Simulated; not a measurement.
## Single-point calculation of TaO2

The run: single-point calculation of TaO2 (slab, 3 atoms in the cell). Method and program: DFT PBE+D3(BJ), scalar-relativistic, plane waves, PAW, PAW set soft_1, no spin polarisation.

Figures and captions count atoms from 1; the log counts them from 0 in places.

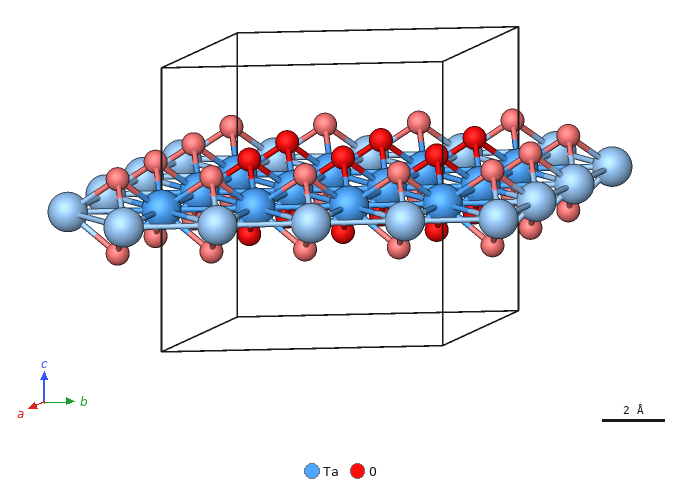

The structure as given in the input (ball-and-stick view of the 2 × 3 repeat of the cell, with the vacuum cut short, seen slightly off an axis; neighbours outside the cell are drawn fainter). An atom can appear more than once, as a periodic image. Near neighbours in the periodic cell (some may lie outside the picture): Ta has 6 O at 2.17 Å and 6 Ta at 3.08 Å; O has 3 Ta at 2.17 Å.

### Input
```yaml
crystal:
  lattice:
    - [3.084, 0.0, 0.0]
    - [-1.542, 2.6708223453, 0.0]
    - [0.0, 0.0, 32.0]
  atoms:
    - { symbol: Ta, position: [0.0, 0.0, 0.5] }
    - { symbol: O, position: [0.3333333333, 0.6666666667, 0.538890625] }
    - { symbol: O, position: [0.3333333333, 0.6666666667, 0.461109375] }
  periodic: [true, true, false]
basis:
  ecutwfc: 420
kpoints:
  mp_grid: { grid: [18, 18, 1] }
hamiltonian:
  xc: pbe
  pseudopotentials: { kind: paw, paw: { folder: soft_1 } }
  dispersion: d3bj
scf:
  occupations: { method: gaussian, width: 0.1 }
output:
  forces: true
  stress: true
  eigenvalues: true
  write_density: true
  write_potential: true
  elf: true
  volumetric_format: npy
```

Launched with:
```bash
dft run input.yaml --threads 1 --pin off --max-ram 3072MiB --backend cpu --events-out ev --progress --plain --runs-dir out
```

### Log
```
Engine: dft, aarch64-unknown-linux-gnu
Pseudopotentials: kind: paw
Pseudopotential: Ta, paw, valence charge 13, recommended cutoff 420 eV (normal), [file]
Pseudopotential: O, paw, valence charge 6, recommended cutoff 420 eV (normal), [file]
Functional definition: PBE
  parameter kappa = 0.804
  parameter beta = 0.06672455060314922
  exchange = pbe_x(kappa = kappa, mu = beta*pi^2/3)
  correlation = pbe_c(beta = beta)
Crystal: 3 atoms, lattice volume = 263.578 Å³
Basis set: ecut = 420 eV, 5135 PW (Γ), exchange–correlation on 48×48×432 points (8 copies of the dense FFT grid, shifted against one another)
Bands: 17, of which v1, the nominal top of the filled ones, is band 13 counted from 1 (12 counted from 0)
Symmetry: 12 space group operations
Space group: P-6m2 (ITA 187), of the structure as read, at distance tolerance 6.4e-5 Å
k-points: 37 of 324 (time reversal used)
Non-local potential: Ta, projectors of the file, l = 0: 3, l = 1: 2, l = 2: 2, l = 3: 1
Non-local potential: O, projectors of the file, l = 0: 2, l = 1: 2, l = 2: 1
PAW form: soft (Blöchl's): semilocal exchange-correlation on the pseudo side does not see the compensation charge
PAW one-centre angular grid: Ta, 590 points (default); XC on 64 Gauss nodes
PAW one-centre angular grid: O, 110 points (default); XC on 64 Gauss nodes
Initial density: superposition of atomic densities (neutral atoms: chi_scale 0, normalization atom)
Initial wavefunctions: pseudopotential atomic-orbital guess
Functional: x = pbe(κ = 0.804, μ = 0.2195149727645171), c = pbe(β = 0.06672455060314922)
SCF iter   1: F=—  HF=-11073.409410 eV  |F-HF|=—  |Δ(HF+E_count)|=         —  Δρ=6.63e-2  dr2=1.42e1  ethr=3.10e-3  ⟨swp⟩=11.6  Hψ=4886  notcnv=0
preconditioner: auto → LDOS  [metal: Δε(μ)=0.010 eV  Ē_g=13.134 eV  σ=0.100 eV  W_gap=0.06  n_scr=18 (ndim 8)  ℏωp=9.4 eV  f_vac=0.815  D(μ)=5.72/eV (n_scr^D=20)  β→1.0]
SCF iter   2: F=—  HF=-11070.212342 eV  |F-HF|=—  |Δ(HF+E_count)|=    3.20e0  Δρ=2.70e-2  dr2=2.54e0  ethr=3.10e-3  ⟨swp⟩=4.6  Hψ=2304  notcnv=0  defer=6
SCF iter   3: F=—  HF=-11070.209616 eV  |F-HF|=—  |Δ(HF+E_count)|=   2.73e-3  Δρ=1.56e-2  dr2=7.33e-1  ethr=3.10e-3  ⟨swp⟩=4.5  Hψ=1881  notcnv=0  defer=6
SCF iter   4: F=—  HF=-11070.117271 eV  |F-HF|=—  |Δ(HF+E_count)|=   9.23e-2  Δρ=3.39e-3  dr2=3.19e-2  ethr=2.93e-3  ⟨swp⟩=3.7  Hψ=1464  notcnv=0  defer=8
SCF iter   5: F=—  HF=-11070.116860 eV  |F-HF|=—  |Δ(HF+E_count)|=   4.11e-4  Δρ=1.57e-3  dr2=4.56e-3  ethr=1.28e-4  ⟨swp⟩=3.6  Hψ=1697  notcnv=0  defer=8
SCF iter   6: F=—  HF=-11070.120053 eV  |F-HF|=—  |Δ(HF+E_count)|=   3.19e-3  Δρ=7.53e-4  dr2=7.25e-4  ethr=1.82e-5  ⟨swp⟩=3.2  Hψ=1182  notcnv=0  defer=8
SCF iter   7: F=—  HF=-11070.121224 eV  |F-HF|=—  |Δ(HF+E_count)|=   1.17e-3  Δρ=2.37e-4  dr2=7.90e-5  ethr=2.90e-6  ⟨swp⟩=3.5  Hψ=1342  notcnv=0  defer=8
SCF iter   8: F=—  HF=-11070.121481 eV  |F-HF|=—  |Δ(HF+E_count)|=   2.57e-4  Δρ=5.69e-5  dr2=3.36e-6  ethr=3.16e-7  ⟨swp⟩=3.1  Hψ=1224  notcnv=0  defer=8
SCF iter   9: F=—  HF=-11070.121509 eV  |F-HF|=—  |Δ(HF+E_count)|=   2.77e-5  Δρ=1.61e-5  dr2=3.28e-7  ethr=1.34e-8  ⟨swp⟩=3.9  Hψ=1507  notcnv=0  defer=8
SCF iter  10: F=-11070.121512 eV  HF=-11070.121512 eV  |F-HF|=5.76e-7  |Δ(HF+E_count)|=   2.83e-6  Δρ=4.16e-6  dr2=1.11e-8  ethr=4.00e-10  ⟨swp⟩=23.1  Hψ=7868  notcnv=0
SCF 1 converged in 10 iterations: F = -11070.121512 eV  dr2 = 1.11e-8
  greatest PAW one-centre occupation: 0.999 electrons in one spin orbital (limit 2), on the Ta atom at site 0 (counted from 0), in its partial waves of l = 0
```

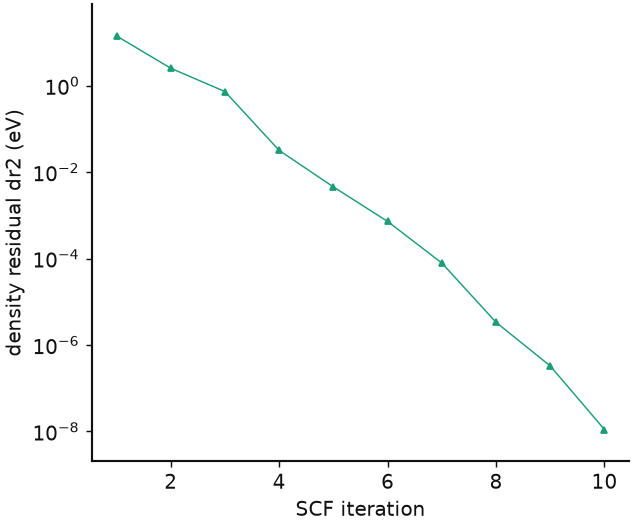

Convergence of the self-consistent field: density residual dr2 against the SCF iteration. The residual falls at every step.

```
WARN: The output density's exchange-correlation potential varies sharply where the density is thin. Do not read a vacuum level from v_tot or v_xc, or from such a field of the output density. On a cell that repeats whose density bears no net charge and no dipole along the vacuum's axis use v_es (v_loc + v_h of the components); under efield.dipole_correction with no amplitude use v_es + v_field, which holds any external_charges[].barrier, or the levels of the report's work_function block, which leave it out; under a non-zero efield.amplitude the vacuum is tilted and has no level; on a cell that repeats and bears such a dipole with no correction it is tilted too, and efield.dipole_correction with no amplitude gives each side of its ramp a level where efield: is served; in a cell that repeats whose density bears a net charge (total_charge, or a fill off its count) it is curved and has none; of a slab under crystal.periodic whose density bears no net charge use v_es, which has a level on each side, short of where the two are joined; of another it falls or rises all the way out and has none; of a slab beside external_charges read slab_vacuum_level instead, which it has where they leave it neutral. The grid or the basis barely resolves most such structure, and the values can differ between equally converged runs; as a rule a tighter scf.convergence.dr2_threshold does not remove it. Where the density itself ripples (under the LDA too) a higher basis.ecutwfc lessens it. The files hold the spikes' plane waves up to the density's cutoff. Files: v_tot_of_output_density and the like, and their columns of v_z.tsv (output.write_potential); v_xc_of_output_density and the like, and their columns of v_comp_z.tsv (output.write_potential_components). Measured: with its Gaussian average of σ = 0.25 Å subtracted twice, the exchange-correlation potential is over 0.1 eV at 26 of the grid points where the equally averaged density (valence and model cores) is under 1e-3 e/Å³, and 0.234 eV at the most among them, at an averaged density of 1.0e-6 e/Å³. The input density's (outcome.potential() and, of a run that writes arrays, v_tot and v_xc) is over 0.1 eV, so measured, at 5868 points of its own thin density, 0.258 eV at the most. See output.write_potential in the manual, Limitations
SCF converged after 10 iterations
Free energy (F): -11070.121512 eV
Harris-Foulkes:  -11070.121512 eV  (|F-HF|=5.76e-7)
Internal energy: -11070.099249 eV  (E = F + TS)
E sigma→0 (E₀):  -11070.110380 eV
Entropy (-TS):   -0.022263 eV (-7.421 meV/atom)
Fermi energy:    -7.041200 eV
--- Per-component energies (eV) ---
  E_band       = -645.019150
  E_kinetic    = 717.837287
  E_local      = -48469.357871  (includes V_loc(G=0)·N_el)
  E_nonlocal   = 93.040185
  E_hartree    = 23806.104317
  E_xc         = -460.859765
  E_vxc        = -411.578090  (∫ρ·V_xc dr)
  E_paw        = -8628.063525  (= ΣΔE_a)
  E_vpaw       = -187.173677  (= ΣTr[D̂ρ^β])
  E_aug_tail   = 0.001528  (compensation charges beyond the density's cutoff)
  E_ewald      = 21871.585465
  E_disp       = -0.386870  (pairwise vdW)
  E_smearing   = -0.022263  (= −TS)
  E_closure    = -0.000000  (closes the sum)
  Σ components = -11070.121512   (vs F -11070.121512, Δ=0.00e0)
--- Forces (eV/Å), atoms counted from 1 ---
  atom   1  Ta    -0.00000000    -0.00000000    -0.00000000
  atom   2  O      0.00000000    -0.00000000    -1.99140336
  atom   3  O      0.00000000    -0.00000000     1.99140336
  max |Σ_I F_I| component: 5.92e-16 eV/Å
--- 2D stress c σ (N/m, compression-positive) ---
      -12.209705      -0.000000      -0.000000
        0.000000     -12.209705       0.000000
        0.000000       0.000000       0.000000
  P = ½ c Tr σ = -12.2097 N/m
--- Band table (eV; the first three rows and the last of 37) ---
  k-point 0: bands = ["-75.8413", "-42.3676", "-41.9542", "-41.9542", "-26.0754", "-24.5473", "-13.0926", "-11.3623", "-11.3623", "-10.2097", "-10.2097", "-9.0261", "-5.4430", "-4.2145", "-3.7884", "-3.7884", "-3.0487"]
  k-point 1: bands = ["-75.8401", "-42.3634", "-41.9753", "-41.9586", "-26.0436", "-24.5559", "-13.0364", "-11.4620", "-11.3197", "-10.2746", "-10.2525", "-8.9929", "-5.5097", "-4.1235", "-3.7726", "-3.6793", "-3.1291"]
  k-point 2: bands = ["-75.8367", "-42.3513", "-42.0356", "-41.9712", "-25.9527", "-24.5807", "-12.8782", "-11.7127", "-11.1971", "-10.4390", "-10.3717", "-8.9277", "-5.7700", "-3.7215", "-3.6995", "-3.4761", "-3.2892"]
  k-point 36: bands = ["-75.7967", "-42.4650", "-42.3571", "-42.2083", "-24.9639", "-24.8519", "-12.8232", "-11.8792", "-11.3348", "-11.2005", "-10.1346", "-9.2677", "-7.0130", "-4.5736", "-2.2781", "-1.5755", "-1.1787"]
```

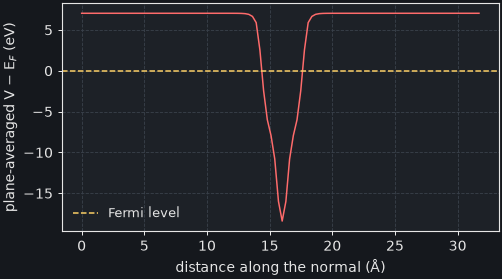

Plane average of the electrostatic potential energy of an electron across the cell, from the Fermi level. The vacuum level lies 7.04 eV above the Fermi level.

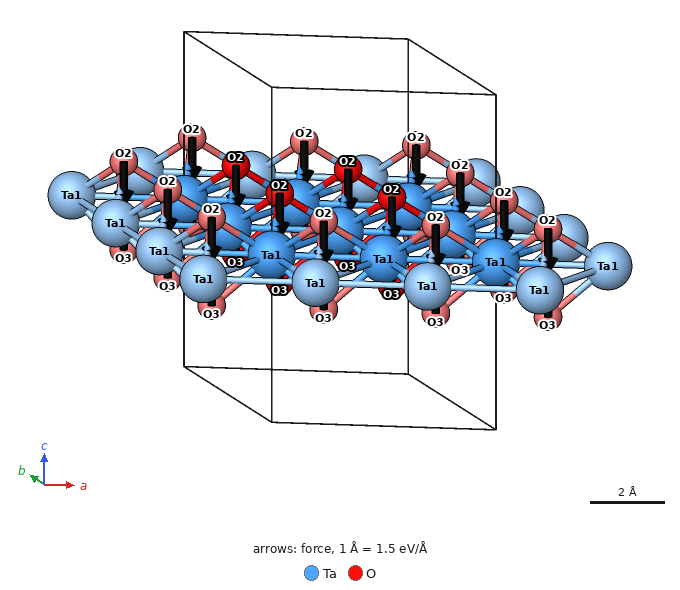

Forces on the atoms as black arrows (ball-and-stick view of the 2 × 2 repeat of the cell, with the vacuum cut short, seen slightly off an axis; neighbours outside the cell are drawn fainter; atoms are numbered from 1 in the order of the input). The largest act on O2, O3 (1.99 eV/Å). The geometry is not a stationary point of this energy.

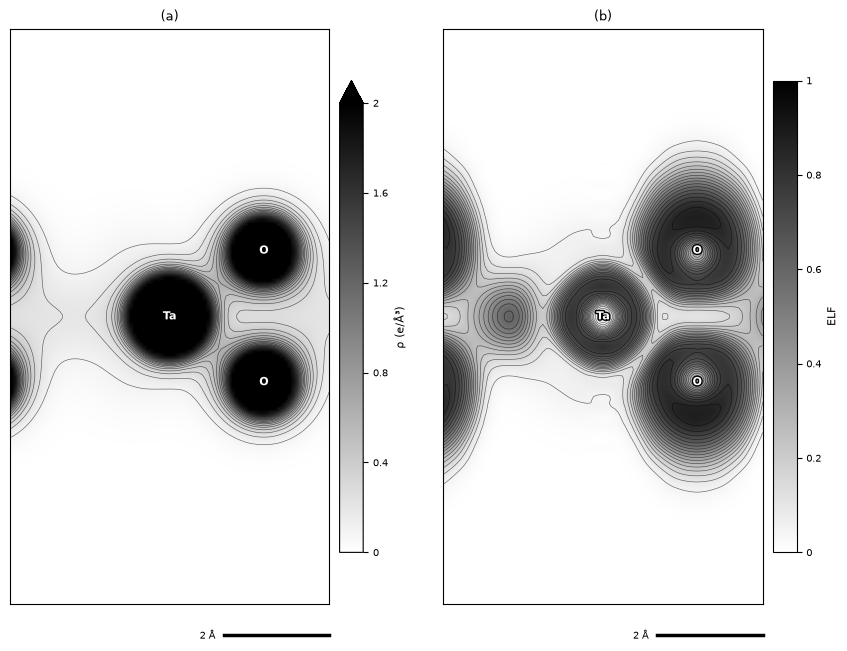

(a) valence charge density (pseudo); (b) electron localisation function on the (110) plane of the calculation cell, a cut from vacuum to vacuum. Ta–O (2.17 Å): ρ at the midpoint is about 0.6 e/Å³; the ELF is about 0.20 at the midpoint; no shared pair; the contact is polar. The density dies away to nearly zero in the vacuum. The strong features right at Ta lie inside the PAW spheres (semicore, d or f shells) and say nothing about bonding. The fields are those of the smooth PAW valence density.

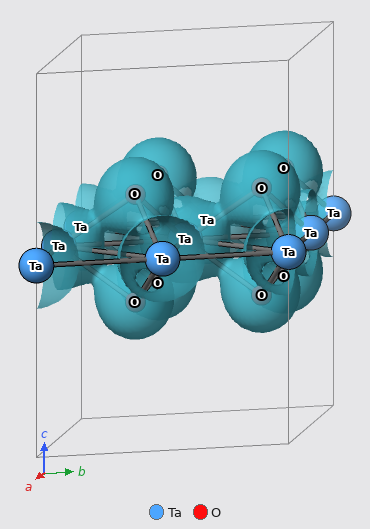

Isosurface of the valence charge density (pseudo) at 0.5 e/Å³ (cyan), seen at an oblique angle. Sticks mark near contacts. At this value the density is joined into sheets; it holds about 80 % of the electrons treated as valence (semicore included). It is pinched off along the Ta–Ta (3.08 Å) contacts. On the grid the lowest density along these lines, outside the cores, is 0.59 e/Å³ (Ta–O, 2.17 Å) and 0.23 e/Å³ (Ta–Ta, 3.08 Å).

### Results in brief

```csv
quantity,value
outcome,converged
electrons treated,25
free energy,−11070.1215 eV
"work function, top face",7.04 eV
"work function, bottom face",7.04 eV
Fermi energy,−7.041 eV
gap on the k-point mesh,none (metallic)
work function (upper face),7.04 eV
largest force (length of the vector),1.991 eV/Å
hardware,"1 thread of Arm Neoverse V2, 24 GiB of memory available, shared host"
wall time,21 s
peak memory,0.47 GiB
```

### Remarks

Warnings of the run: the exchange-correlation potential is rough where the density is thin. Spin–orbit coupling is left out, which matters for Ta. The cell holds an odd number of electrons but the run has no spin polarisation, so a band is left half filled.
